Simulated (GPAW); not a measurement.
**Property calculation, with input and output: Na₂F₂**

The run: property calculation of Na₂F₂ ((NaF)2 ring). Method and program: PBE/real-space grid, RKS, scalar-relativistic datasets (GPAW 26.7.0).

The geometry comes from this level: GFN2-xTB.

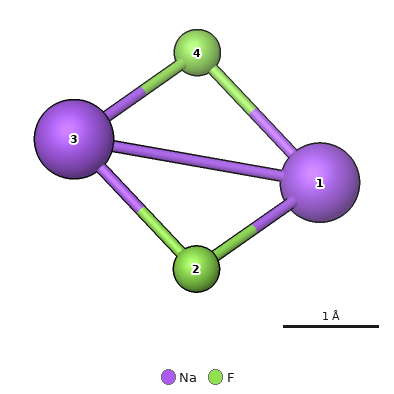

The structure as given in the input (ball-and-stick view, seen at a tilt; atoms are numbered from 1 in the order of the input). Sticks mark near contacts. Bond lengths as drawn: F–Na 1.90 Å and Na–Na 2.74 Å.

## Input (gs_sp.py)
```python
import numpy as np
from ase import Atoms
from ase.units import Debye
from gpaw import GPAW

atoms = Atoms(["Na", "F", "Na", "F"],
    positions=[[ -0.017610,  -1.279400,   0.488060],
               [ -0.971020,   0.329810,   0.828180],
               [  0.016820,   1.278550,  -0.487270],
               [  0.971810,  -0.328960,  -0.828980]])
atoms.center(vacuum=5.5)

calc = GPAW(mode="fd", xc="PBE", h=0.18, maxiter=150, txt="-")
atoms.calc = calc

energy = atoms.get_potential_energy()
print(f"Energy                  {energy:.5f} eV")
forces = atoms.get_forces()
print("Forces (eV/Ang)")
for symbol, f in zip(atoms.symbols, forces):
    print(f'{symbol:2} {f[0]:9.4f} {f[1]:9.4f} {f[2]:9.4f}')
dipole = atoms.get_dipole_moment() / Debye
print(f"Dipole                  {np.linalg.norm(dipole):.3f} D")
homo, lumo = calc.get_homo_lumo()
print(f"HOMO                    {homo:.3f} eV")
print(f"LUMO = {lumo:.3f} eV")
print(f"Gap: {lumo - homo:.3f} eV")
```

Launch command:
```bash
python gs_sp.py > gs_sp.log
```

## Output
```
__  _  _
 | _ |_)|_||  |
 |__||  | ||/\| - 26.7.0

units:  Angstrom and eV
cores:  1
OpenMP: False

Versions:
  Python: 3.12.14
  ASE:    3.29.0
  Numpy:  2.5.5
  Scipy:  1.18.1
  Libxc:  7.0.0

Input parameters:
  mode=FD(),
  h=0.18,
  maxiter=150,
  xc=XC(name='PBE')

Diagonalizing LCAO Hamiltonian
Converting LCAO to fd mode
         .-------------------------------.
        /|                               |
       / |                               |
      /  |                               |
     /   |                               |
    /    |                               |
   /     |                               |
  /      |                               |
 *       |                               |
 |       |                               |
 |       |                               |
 |       |         F                     |
 |       |          NaNa                 |
 |       |             F                 |
 |       |                               |
 |       |                               |
 |       .-------------------------------.
 |      /                               /
 |     /                               /
 |    /                               /
 |   /                               /
 |  /                               /
 | /                               /
 |/                               /
 *-------------------------------*

Atoms  # Å, Bohr magnetons
|   | symbol |        x |        y |        z |    initial magnetic moments |
|---|--------|----------|----------|----------|-----------------------------|
| 0 |     Na | 6.453410 | 5.500000 | 6.817040 | ( 0.0000,  0.0000,  0.0000) |
| 1 |      F | 5.500000 | 7.109210 | 7.157160 | ( 0.0000,  0.0000,  0.0000) |
| 2 |     Na | 6.487840 | 8.057950 | 5.841710 | ( 0.0000,  0.0000,  0.0000) |
| 3 |      F | 7.442830 | 6.450440 | 5.500000 | ( 0.0000,  0.0000,  0.0000) |

Unit cell  # Å
| periodic |         x |         y |         z |   lengths |    angles |
|----------|-----------|-----------|-----------|-----------|-----------|
|       no | 12.942830 |  0.000000 |  0.000000 | 12.942830 | 90.000000 |
|       no |  0.000000 | 13.557950 |  0.000000 | 13.557950 | 90.000000 |
|       no |  0.000000 |  0.000000 | 12.657160 | 12.657160 | 90.000000 |

Number of symmetries: 1
Symmetry operations  # r_c * U_cc + t_c -> r_c
|   | kind |            matrix            |
|---|------|------------------------------|
| 0 |  E   |  1, 0, 0,  0, 1, 0,  0, 0, 1 |

BZ-sampling:
  Number of BZ points: 1
  Number of IBZ points: 1

  Monkhorst-Pack size: [1, 1, 1]
  Monkhorst-Pack shift: [0, 0, 0]

K-points  # in reciprocal-cell coordinates
|   |                                coordinates |     weight |
|---|--------------------------------------------|------------|
| 0 | (  0.00000000,   0.00000000,   0.00000000) | 1.00000000 |

Uniform wave function grid shape: (np.int64(71), np.int64(75), np.int64(71))
Spin-components: 1 (collinear spins)
Bands:           21
Projectors:      20
Spin-degeneracy: 2
Datatype:        float64

  Storage: CPU
  Wave functions: 63_516_600 bytes (63_516_600 per core)

Parallelization:
  kpt:    1
  domain: 1
  band:   1

Density:
  Valence electrons: 28.0
  Components: 1
  Grid points: [72 76 72]
  Charge: 0.0  # |e|

Potential:
  Grid points: [72 76 72]

species:
  Na:
    name:    Sodium
    Z:       11.0
    valence: 7
    core:    4
    charge:  0.0  # [|e|]
    file:    Na.PBE.gz
    compensation charges:
      type: gauss
      rc: 0.37  # [Å]
      lmax: 2
    cutoffs:
      filter: 2.17  # [Å]
      core: 2.59  # [Å]
    projectors
    | kind |    occ | energy [eV] | rcut [Å] |
    |------|--------|-------------|----------|
    |   3s |  1.000 |      -2.744 |    1.201 |
    |   2p |  6.000 |     -28.672 |    1.217 |
    |   3p |  0.000 |      -0.743 |    1.217 |
    |    s |        |      24.468 |    1.201 |
    |    d |        |       0.000 |    1.238 |

    Using partial waves for Na as LCAO basis

  F:
    name:    Fluorine
    Z:       9.0
    valence: 7
    core:    2
    charge:  0.0  # [|e|]
    file:    F.PBE.gz
    compensation charges:
      type: gauss
      rc: 0.20  # [Å]
      lmax: 2
    cutoffs:
      filter: 1.14  # [Å]
      core: 0.74  # [Å]
    projectors
    | kind |    occ | energy [eV] | rcut [Å] |
    |------|--------|-------------|----------|
    |   2s |  2.000 |     -29.898 |    0.635 |
    |   2p |  5.000 |     -11.110 |    0.635 |
    |    s |        |      -2.687 |    0.635 |
    |    p |        |      16.102 |    0.635 |
    |    d |        |       0.000 |    0.635 |

    Using partial waves for F as LCAO basis

Reference energy: -14265.382566  # eV

eigensolver:
  PPCG
  Converge bands: occupied
  niter=2

density mixing:
  MSR1-Mixer
  Pratt-step length: 0.05
  Maximum mixing coefficient: 0.75
  Old densities: 10
  SVD Regularization: 0.005
  Good broyden scale: 1.0
  Trust region scale: 1.0
  Backstep threshold: 4.0
  History deletion threshold: 6.0
  Fourier metric: weight=20.0, sigma=0.015

occupation numbers:
  # Zero width

FastPoissonSolver using
    Stencil: 6*3+1=19 point O(h^6) finite-difference Laplacian
    FFT axes: []
    FST axes: [np.int64(0), np.int64(2), np.int64(1)]

xc functional:
  name: PBE with 2 nearest neighbor stencil
interpolation: tri-quintic # 5. degree polynomial

Initialization done in: 8.134 s

convergence criteria:
- Maximum [total energy] change in last 3 cyles: 0.0005 eV / valence electron
- Maximum integral of absolute [dens]ity change: 0.0001 electrons / valence electron
- Maximum integral of absolute [eigenst]ate change: 4e-08 eV^2 / valence electron
maximum number of iterations: 150

SCF iterations
|iter     |     time |      energy | eigst |  dens |
|---------|----------|-------------|-------|-------|
|iter:   1| 00:00:12 |  -17.734051 | +0.22 |       |
|iter:   2| 00:00:18 |  -16.934200 | -0.60 | -1.00 |
|iter:   3| 00:00:23 |  -14.060013 | +0.35 | -1.04 |
|iter:   4| 00:00:28 |  -13.908771 | -0.89 | -1.34 |
|iter:   5| 00:00:33 |  -13.879455 | -1.32 | -1.65 |
|iter:   6| 00:00:37 |  -13.880115 | -2.34 | -2.34 |
|iter:   7| 00:00:42 |  -13.880554c| -3.49 | -2.86 |
|iter:   8| 00:00:47 |  -13.880555c| -4.04 | -3.52 |
|iter:   9| 00:00:53 |  -13.880551c| -4.79 | -3.95 |
|iter:  10| 00:00:58 |  -13.880552c| -5.60 | -4.55c|
|iter:  11| 00:01:03 |  -13.880552c| -6.65 | -4.82c|
|iter:  12| 00:01:08 |  -13.880552c| -7.28 | -5.31c|
|iter:  13| 00:01:12 |  -13.880552c| -7.66c| -5.29c|

Converged in 13 steps
SCF loop duration: 63.612 s (4.893 s/step)
Energy contributions relative to reference atoms: (reference = -14265.382566)

Energy contributions:
  Kinetic:          33.348154
  Coulomb:         -28.039068
  Zero:              0.259222
  External:          0.000000
  Xc:              -19.448860
  Entropy:           0.000000
  Spinorbit:         0.000000
  ----------------------------
  Free energy:     -13.880552
  Extrapolated:    -13.880552

dipole moment: (-0.001293, -0.001401, 0.001339)  # |e|*Ang

Fermi level: -3.303
Eigenvalues  # (at kpt = [0.000, 0.000, 0.000])
| band index |      eig [eV] | occ [0-2] |
|------------|---------------|-----------|
|          0 |       -27.144 |     2.000 |
|        ... |               |           |
|          6 |       -24.175 |     2.000 |
|          7 |       -24.055 |     2.000 |
|          8 |        -6.544 |     2.000 |
|          9 |        -6.491 |     2.000 |
|         10 |        -6.320 |     2.000 |
|         11 |        -6.215 |     2.000 |
|         12 |        -6.008 |     2.000 |
|         13 |        -5.620 |     2.000 |
|         14 |        -0.985 |     0.000 |
|         15 |        -0.421 |     0.000 |
|         16 |         0.475 |     0.000 |
|         17 |         0.696 |     0.000 |
|         18 |         1.133 |     0.000 |
|         19 |         1.221 |     0.000 |
|         20 |         1.365 |     0.000 |

Gap: 4.635 eV
Transition (v -> c):
  (s=0, k=0, n=13, [0.00, 0.00, 0.00]) -> (s=0, k=0, n=14, [0.00, 0.00, 0.00])
No difference between direct/indirect transitions
vacuum-level: 0.000  # V
Energy                  -13.88055 eV

Forces  # eV/Ang
|        x |        y |        z |
|----------|----------|----------|
| -0.02276 | -2.09139 |  0.79122 |  # Na   0
| -2.09334 |  0.55893 |  1.64940 |  # F    1
|  0.03765 |  2.11201 | -0.81381 |  # Na   2
|  2.08235 | -0.56632 | -1.62856 |  # F    3

Force computation time: 0.191  # s
Forces (eV/Ang)
Na   -0.0228   -2.0914    0.7912
F    -2.0933    0.5589    1.6494
Na    0.0377    2.1120   -0.8138
F     2.0823   -0.5663   -1.6286
Dipole                  0.011 D
HOMO                    -5.620 eV
LUMO = -0.985 eV
Gap: 4.635 eV
```

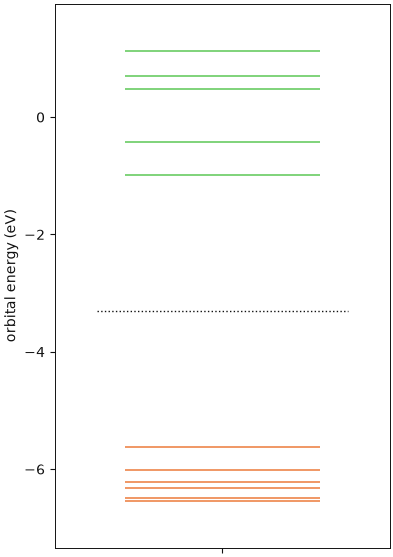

Orbital energies near the frontier; the dotted line parts filled from empty levels, and levels within 0.02 eV of each other stand side by side. Highest filled −5.62 eV, lowest empty −0.99 eV, 4.63 eV apart.

## Summary

| quantity | value |
| --- | --- |
| outcome | converged |
| energy relative to the program's reference atoms | −13.8806 eV |
| largest force | 2.723 eV/Å |
| HOMO | −5.62 eV |
| LUMO | −0.99 eV |
| dipole moment | 0.01 D |
| hardware | 1 thread of Intel Xeon @ 2.70GHz, 189 GiB of memory available, shared host |
| wall time | 73 s |
| peak memory | 1.1 GiB |
